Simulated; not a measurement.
**Geometry relaxation, with input and output: MoTe2 (part 1 of 3)**

MoTe2 (slab, 6 atoms in the cell), computed with DFT PBE+D3(BJ), scalar-relativistic, plane waves, PAW, PAW set soft_1, no spin polarisation.

The input holds or restrains some coordinates. Forces given for the steps count only the free coordinates.

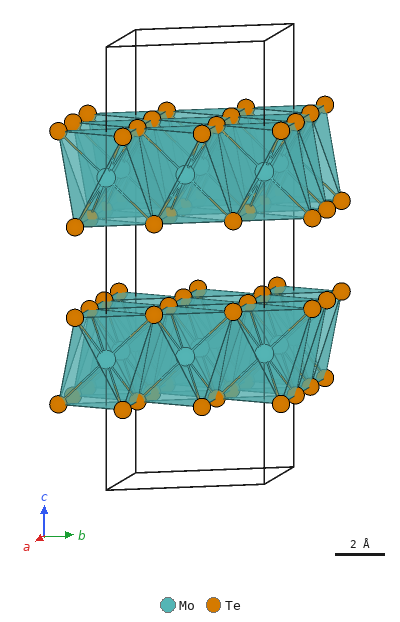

**Figure 1.** The input geometry (polyhedral view of the 2 × 2 repeat of the cell, with the vacuum cut short, seen slightly off an axis; polyhedra are completed across the faces of the cell). An atom can appear more than once, as a periodic image.

Input file
```yaml
crystal:
  lattice:
    - [3.444428963, 0.0, 0.0]
    - [-1.7222144815, 2.9829629835, 0.0]
    - [0.0, 0.0, 25.010613376]
  atoms:
    - { symbol: Mo, position: [0.0, 0.0, 0.2549978782] }
    - { symbol: Te, position: [0.3333333333, 0.6666666667, 0.3300721403] }
    - { symbol: Te, position: [0.6666666667, 0.3333333333, 0.1799236161] }
    - { symbol: Mo, position: [1.0, 1.0, 0.5543230717] }
    - { symbol: Te, position: [0.6666666667, 0.3333333333, 0.6293973338] }
    - { symbol: Te, position: [0.3333333333, 0.6666666667, 0.4792488096] }
basis:
  ecutwfc: 420
kpoints:
  mp_grid: { grid: [12, 12, 1] }
hamiltonian:
  xc: pbe
  pseudopotentials: { kind: paw, paw: { folder: soft_1 } }
  dispersion: d3bj
scf:
  occupations: { method: gaussian, width: 0.1 }
output:
  forces: true
  eigenvalues: true
  write_density: true
  write_potential: true
  elf: true
  volumetric_format: npy
relax:
  adjacent_minimum: "off"
  f_tol: 0.003
  max_steps: 20
  constraints: [{ site: 2 }, { sites: [0, 1, 3, 4, 5], fix: xy }]
efield:
  axis: 3
  dipole_correction: true
  ramp_width: 0.04
```

Run as:
```bash
dft run input.yaml --threads 1 --pin off --max-ram 3072MiB --backend cpu --events-out ev --progress --plain --runs-dir out
```

Log
```
Engine: dft, aarch64-unknown-linux-gnu
Pseudopotentials: kind: paw
Pseudopotential: Mo, paw, valence charge 14, recommended cutoff 420 eV (normal), [file]
Pseudopotential: Te, paw, valence charge 16, recommended cutoff 420 eV (normal), [file]
Functional definition: PBE
  parameter kappa = 0.804
  parameter beta = 0.06672455060314922
  exchange = pbe_x(kappa = kappa, mu = beta*pi^2/3)
  correlation = pbe_c(beta = beta)
Crystal: 6 atoms, lattice volume = 256.974 Å³
Basis set: ecut = 420 eV, 4991 PW (Γ), exchange–correlation on 48×48×360 points (8 copies of the dense FFT grid, shifted against one another)
Bands: 56, of which v1, the nominal top of the filled ones, is band 46 counted from 1 (45 counted from 0)
Symmetry: 6 space group operations
k-points: 19 of 144 (time reversal used)
Non-local potential: Mo, projectors of the file, l = 0: 3, l = 1: 2, l = 2: 2, l = 3: 1
Non-local potential: Te, projectors of the file, l = 0: 2, l = 1: 2, l = 2: 2, l = 3: 1
PAW form: soft (Blöchl's): semilocal exchange-correlation on the pseudo side does not see the compensation charge
PAW one-centre angular grid: Mo, 590 points (default); XC on 64 Gauss nodes
PAW one-centre angular grid: Te, 590 points (default); XC on 64 Gauss nodes
Initial density: superposition of atomic densities (neutral atoms: chi_scale 0, normalization atom)
Initial wavefunctions: pseudopotential atomic-orbital guess
Functional: x = pbe(κ = 0.804, μ = 0.2195149727645171), c = pbe(β = 0.06672455060314922)
SCF iter   1: F=—  HF=-37836.812087 eV  |F-HF|=—  |Δ(HF+E_count)|=         —  Δρ=3.58e-2  dr2=4.52e0  ethr=3.10e-3  p=0.000 e·Å  D=4.86e-7 V/Å  ΔV_dip=-0.00 eV  dr2_dipole=4.70e-7  V_vac-E_F(+/−)=4.94/4.94 eV  ⟨swp⟩=10.0  Hψ=4719  notcnv=0
efield: sawtooth ramp at fractional position 0.8847 (placed from the atoms, in the widest stretch of the axis that holds none; the zero of the levels goes with the place), width 0.0400; the density the first Hamiltonian is built on has a dipole p = 0.000 e·Å; the dipole correction subtracts the counter field D = 4.86e-7 V/Å, which shifts the + side's vacuum level by -0.00 eV against the − side's; the planar-averaged density in the ramp window peaks in size at 2.9e-6 e/Å³
preconditioner: auto → LDOS  [metal: Δε(μ)=0.028 eV  Ē_g=7.641 eV  σ=0.100 eV  W_gap=0.16  n_scr=60 (ndim 8)  ℏωp=13.9 eV  f_vac=0.406  D(μ)=2.53/eV (n_scr^D=10)  β→1.0]
SCF iter   2: F=—  HF=-37836.209884 eV  |F-HF|=—  |Δ(HF+E_count)|=   6.02e-1  Δρ=2.75e-2  dr2=2.53e0  ethr=3.10e-3  p=-0.001 e·Å  D=-4.13e-4 V/Å  ΔV_dip=0.01 eV  dr2_dipole=3.73e-5  V_vac-E_F(+/−)=3.93/3.92 eV  ⟨swp⟩=3.0  Hψ=2353  notcnv=0  defer=68
SCF iter   3: F=—  HF=-37835.576760 eV  |F-HF|=—  |Δ(HF+E_count)|=   6.33e-1  Δρ=5.24e-3  dr2=9.66e-2  ethr=2.75e-3  p=0.000 e·Å  D=1.69e-4 V/Å  ΔV_dip=-0.00 eV  dr2_dipole=1.90e-6  V_vac-E_F(+/−)=4.29/4.29 eV  ⟨swp⟩=3.2  Hψ=2163  notcnv=0  defer=68
SCF iter   4: F=—  HF=-37835.554709 eV  |F-HF|=—  |Δ(HF+E_count)|=   2.21e-2  Δρ=8.66e-4  dr2=2.20e-3  ethr=1.05e-4  p=-0.000 e·Å  D=-7.03e-6 V/Å  ΔV_dip=0.00 eV  dr2_dipole=1.22e-6  V_vac-E_F(+/−)=4.23/4.23 eV  ⟨swp⟩=3.1  Hψ=2455  notcnv=0  defer=68
SCF iter   5: F=—  HF=-37835.554828 eV  |F-HF|=—  |Δ(HF+E_count)|=   1.19e-4  Δρ=1.98e-4  dr2=1.92e-4  ethr=2.39e-6  p=0.000 e·Å  D=3.53e-5 V/Å  ΔV_dip=-0.00 eV  dr2_dipole=1.27e-7  V_vac-E_F(+/−)=4.22/4.22 eV  ⟨swp⟩=2.1  Hψ=1499  notcnv=0  defer=68
SCF iter   6: F=—  HF=-37835.554727 eV  |F-HF|=—  |Δ(HF+E_count)|=   1.01e-4  Δρ=6.91e-5  dr2=2.78e-5  ethr=2.09e-7  p=-0.000 e·Å  D=-8.35e-6 V/Å  ΔV_dip=0.00 eV  dr2_dipole=7.20e-8  V_vac-E_F(+/−)=4.21/4.21 eV  ⟨swp⟩=2.7  Hψ=1968  notcnv=0  defer=68
SCF iter   7: F=—  HF=-37835.554726 eV  |F-HF|=—  |Δ(HF+E_count)|=   8.02e-7  Δρ=1.96e-5  dr2=1.24e-6  ethr=3.02e-8  p=0.000 e·Å  D=2.41e-6 V/Å  ΔV_dip=-0.00 eV  dr2_dipole=3.42e-10  V_vac-E_F(+/−)=4.21/4.21 eV  ⟨swp⟩=2.6  Hψ=1911  notcnv=0  defer=68
SCF iter   8: F=-37835.554727 eV  HF=-37835.554727 eV  |F-HF|=1.02e-7  |Δ(HF+E_count)|=   4.64e-7  Δρ=5.36e-6  dr2=1.13e-7  ethr=2.45e-10  p=0.000 e·Å  D=1.01e-6 V/Å  ΔV_dip=-0.00 eV  dr2_dipole=3.07e-10  V_vac-E_F(+/−)=4.21/4.21 eV  ⟨swp⟩=21.5  Hψ=9392  notcnv=0
SCF 1 converged in 8 iterations: F = -37835.554727 eV  dr2 = 1.13e-7
  greatest PAW one-centre occupation: 0.999 electrons in one spin orbital (limit 2), on the Mo atom at site 0 (counted from 0), in its partial waves of l = 0
relax step   1: F+E_penalty+E_count = -37835.55472702 eV  Δ(F+E_penalty+E_count) = +0.000e0 eV  max|allowed force component| = 1.061e-1 eV/Å  Δτ_max = 0.0000 Å  (8 SCF iters, dr2 threshold 2.25e-7 eV, accepted)
Initial density: handed on by an earlier stage of this run
Initial wavefunctions: those handed on with the density
iter 1 solved again at ethr=2.12e-4 eV; its pass at ethr=3.10e-3 eV (dr2=1.95e-1 eV) is discarded
SCF iter   1: F=—  HF=-37835.581846 eV  |F-HF|=—  |Δ(HF+E_count)|=         —  Δρ=8.46e-3  dr2=1.94e-1  ethr=2.12e-4  p=0.000 e·Å  D=1.03e-7 V/Å  ΔV_dip=-0.00 eV  dr2_dipole=8.08e-5  V_vac-E_F(+/−)=4.19/4.19 eV  ⟨swp⟩=1.2  Hψ=4086  notcnv=0  defer=61
efield: sawtooth ramp at fractional position 0.8847 (handed on by an earlier solve), width 0.0400; the density the first Hamiltonian is built on has a dipole p = 0.000 e·Å; the dipole correction subtracts the counter field D = 1.03e-7 V/Å, which shifts the + side's vacuum level by -0.00 eV against the − side's; the planar-averaged density in the ramp window peaks in size at 1.2e-6 e/Å³
preconditioner: auto → LDOS  [metal: Δε(μ)=0.060 eV  Ē_g=7.340 eV  σ=0.100 eV  W_gap=0.33  n_scr=60 (ndim 8)  ℏωp=13.9 eV  f_vac=0.420  D(μ)=2.25/eV (n_scr^D=10)  β→1.0]
SCF iter   2: F=—  HF=-37835.562508 eV  |F-HF|=—  |Δ(HF+E_count)|=   1.93e-2  Δρ=3.40e-3  dr2=3.83e-2  ethr=2.11e-4  p=-0.003 e·Å  D=-2.03e-3 V/Å  ΔV_dip=0.05 eV  dr2_dipole=1.79e-3  V_vac-E_F(+/−)=4.24/4.19 eV  ⟨swp⟩=2.1  Hψ=1576  notcnv=0  defer=61
SCF iter   3: F=—  HF=-37835.549744 eV  |F-HF|=—  |Δ(HF+E_count)|=   1.28e-2  Δρ=9.46e-4  dr2=4.95e-3  ethr=4.17e-5  p=0.000 e·Å  D=1.33e-4 V/Å  ΔV_dip=-0.00 eV  dr2_dipole=1.33e-4  V_vac-E_F(+/−)=4.20/4.20 eV  ⟨swp⟩=2.0  Hψ=1537  notcnv=0  defer=61
SCF iter   4: F=—  HF=-37835.548652 eV  |F-HF|=—  |Δ(HF+E_count)|=   1.09e-3  Δρ=2.05e-4  dr2=2.97e-4  ethr=5.39e-6  p=-0.000 e·Å  D=-1.19e-4 V/Å  ΔV_dip=0.00 eV  dr2_dipole=3.03e-6  V_vac-E_F(+/−)=4.20/4.20 eV  ⟨swp⟩=2.5  Hψ=1457  notcnv=0  defer=61
SCF iter   5: F=—  HF=-37835.548483 eV  |F-HF|=—  |Δ(HF+E_count)|=   1.68e-4  Δρ=4.35e-5  dr2=8.06e-6  ethr=3.22e-7  p=0.000 e·Å  D=7.15e-5 V/Å  ΔV_dip=-0.00 eV  dr2_dipole=1.16e-6  V_vac-E_F(+/−)=4.20/4.20 eV  ⟨swp⟩=3.2  Hψ=1934  notcnv=0  defer=68
SCF iter   6: F=—  HF=-37835.548484 eV  |F-HF|=—  |Δ(HF+E_count)|=   8.52e-7  Δρ=1.41e-5  dr2=8.92e-7  ethr=7.65e-10  p=0.000 e·Å  D=7.76e-5 V/Å  ΔV_dip=-0.00 eV  dr2_dipole=1.09e-7  V_vac-E_F(+/−)=4.20/4.20 eV  ⟨swp⟩=20.9  Hψ=10000  notcnv=0
iter 7 did not close the SCF: its close was put off until two iterations running show no level that it waits for move by more than its bar (scf_convergence_deferred on its scf_iter line)
SCF iter   7: F=-37835.548485 eV  HF=-37835.548485 eV  |F-HF|=4.90e-8  |Δ(HF+E_count)|=   4.49e-7  Δρ=4.63e-6  dr2=1.09e-7  ethr=7.65e-10  p=0.000 e·Å  D=8.21e-5 V/Å  ΔV_dip=-0.00 eV  dr2_dipole=1.53e-8  V_vac-E_F(+/−)=4.20/4.20 eV  ⟨swp⟩=13.3  Hψ=8041  notcnv=0
SCF iter   8: F=-37835.548485 eV  HF=-37835.548485 eV  |F-HF|=4.29e-9  |Δ(HF+E_count)|=   2.82e-8  Δρ=1.15e-6  dr2=4.40e-9  ethr=1.19e-10  p=0.000 e·Å  D=8.85e-5 V/Å  ΔV_dip=-0.00 eV  dr2_dipole=1.05e-11  V_vac-E_F(+/−)=4.20/4.20 eV  ⟨swp⟩=9.3  Hψ=7231  notcnv=0
SCF 2 converged in 8 iterations: F = -37835.548485 eV  dr2 = 4.40e-9
relax step   2: F+E_penalty+E_count = -37835.54848471 eV  Δ(F+E_penalty+E_count) = +6.242e-3 eV  max|allowed force component| = 3.651e-1 eV/Å  Δτ_max = 0.1944 Å  (8 SCF iters, dr2 threshold 7.03e-7 eV, rejected (line search))
SCF iter   1: F=—  HF=-37835.572231 eV  |F-HF|=—  |Δ(HF+E_count)|=         —  Δρ=4.41e-3  dr2=5.73e-2  ethr=5.47e-4  p=0.000 e·Å  D=8.98e-5 V/Å  ΔV_dip=-0.00 eV  dr2_dipole=3.84e-3  V_vac-E_F(+/−)=4.20/4.21 eV  ⟨swp⟩=4.2  Hψ=2358  notcnv=0  defer=68
efield: sawtooth ramp at fractional position 0.8847 (handed on by an earlier solve), width 0.0400; the density the first Hamiltonian is built on has a dipole p = 0.000 e·Å; the dipole correction subtracts the counter field D = 8.98e-5 V/Å, which shifts the + side's vacuum level by -0.00 eV against the − side's; the planar-averaged density in the ramp window peaks in size at 2.5e-6 e/Å³
preconditioner: auto → LDOS  [metal: Δε(μ)=0.020 eV  Ē_g=7.300 eV  σ=0.100 eV  W_gap=0.11  n_scr=60 (ndim 8)  ℏωp=13.9 eV  f_vac=0.415  D(μ)=2.42/eV (n_scr^D=10)  β→1.0]
SCF iter   2: F=—  HF=-37835.566686 eV  |F-HF|=—  |Δ(HF+E_count)|=   5.55e-3  Δρ=1.87e-3  dr2=1.39e-2  ethr=6.23e-5  p=0.001 e·Å  D=7.21e-4 V/Å  ΔV_dip=-0.02 eV  dr2_dipole=1.37e-3  V_vac-E_F(+/−)=4.21/4.22 eV  ⟨swp⟩=2.1  Hψ=1804  notcnv=0  defer=66
SCF iter   3: F=—  HF=-37835.563321 eV  |F-HF|=—  |Δ(HF+E_count)|=   3.36e-3  Δρ=5.14e-4  dr2=2.09e-3  ethr=1.51e-5  p=0.001 e·Å  D=3.66e-4 V/Å  ΔV_dip=-0.01 eV  dr2_dipole=2.36e-4  V_vac-E_F(+/−)=4.20/4.21 eV  ⟨swp⟩=2.0  Hψ=1456  notcnv=0  defer=66
SCF iter   4: F=—  HF=-37835.563019 eV  |F-HF|=—  |Δ(HF+E_count)|=   3.03e-4  Δρ=1.33e-4  dr2=1.46e-4  ethr=2.27e-6  p=0.000 e·Å  D=2.35e-4 V/Å  ΔV_dip=-0.01 eV  dr2_dipole=3.47e-5  V_vac-E_F(+/−)=4.20/4.21 eV  ⟨swp⟩=2.1  Hψ=1457  notcnv=0  defer=66
SCF iter   5: F=—  HF=-37835.563008 eV  |F-HF|=—  |Δ(HF+E_count)|=   1.01e-5  Δρ=4.40e-5  dr2=1.41e-5  ethr=1.58e-7  p=0.000 e·Å  D=3.54e-5 V/Å  ΔV_dip=-0.00 eV  dr2_dipole=2.26e-6  V_vac-E_F(+/−)=4.21/4.21 eV  ⟨swp⟩=2.4  Hψ=1651  notcnv=0  defer=66
SCF iter   6: F=—  HF=-37835.562886 eV  |F-HF|=—  |Δ(HF+E_count)|=   1.22e-4  Δρ=6.95e-6  dr2=4.96e-7  ethr=1.53e-8  p=0.000 e·Å  D=2.55e-5 V/Å  ΔV_dip=-0.00 eV  dr2_dipole=1.37e-7  V_vac-E_F(+/−)=4.21/4.21 eV  ⟨swp⟩=2.2  Hψ=1647  notcnv=0  defer=66
SCF iter   7: F=-37835.562886 eV  HF=-37835.562886 eV  |F-HF|=1.78e-8  |Δ(HF+E_count)|=   5.55e-8  Δρ=2.20e-6  dr2=3.79e-8  ethr=1.09e-10  p=0.000 e·Å  D=1.67e-5 V/Å  ΔV_dip=-0.00 eV  dr2_dipole=9.23e-9  V_vac-E_F(+/−)=4.21/4.21 eV  ⟨swp⟩=20.3  Hψ=8797  notcnv=0
SCF 3 converged in 7 iterations: F = -37835.562886 eV  dr2 = 3.79e-8
relax step   3: F+E_penalty+E_count = -37835.56288620 eV  Δ(F+E_penalty+E_count) = -8.159e-3 eV  max|allowed force component| = 3.678e-2 eV/Å  Δτ_max = 0.0944 Å  (7 SCF iters, dr2 threshold 1.00e-7 eV, accepted)
```

Timing: the PBE+D3(BJ) relaxation behind this (6 atoms in its input) took 3.7 min on one thread of Arm Neoverse V1, with a peak memory of 0.55 GiB. The host was shared, and the program was a development build.
